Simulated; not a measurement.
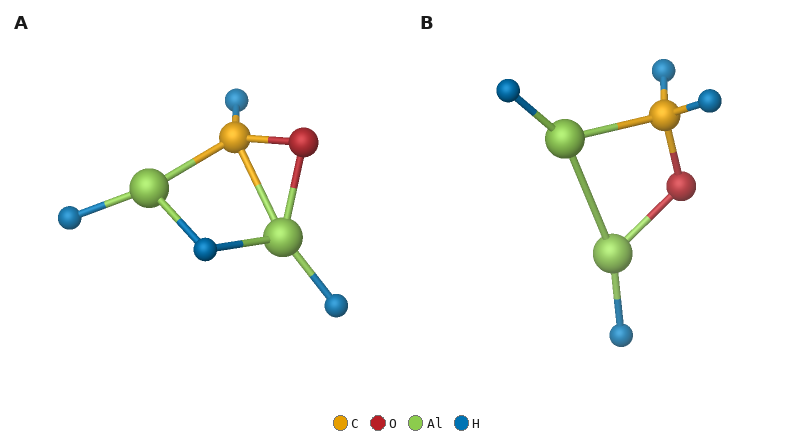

2 stationary structures of one formula. Geometries: PBE0-D4/def2-TZVP. Electronic energies: RHF-CCSD(T) (frozen core)/def2-TZVPP, without zero-point energy. No frequency run is at hand to confirm each as a minimum. Each is one conformer, not always the lowest.

### Which is lowest in energy, and by how much?

B is lowest (Cs); A lies 15.1 kcal/mol above it (C1).

Of two timed runs behind this (CCSD(T)/def2-TZVPP; inputs of 8 atoms), the shorter needed 55 s of wall time and the longer 59 s, on 2 threads of Arm Neoverse V2. The hosts were shared, and the program was a development build.
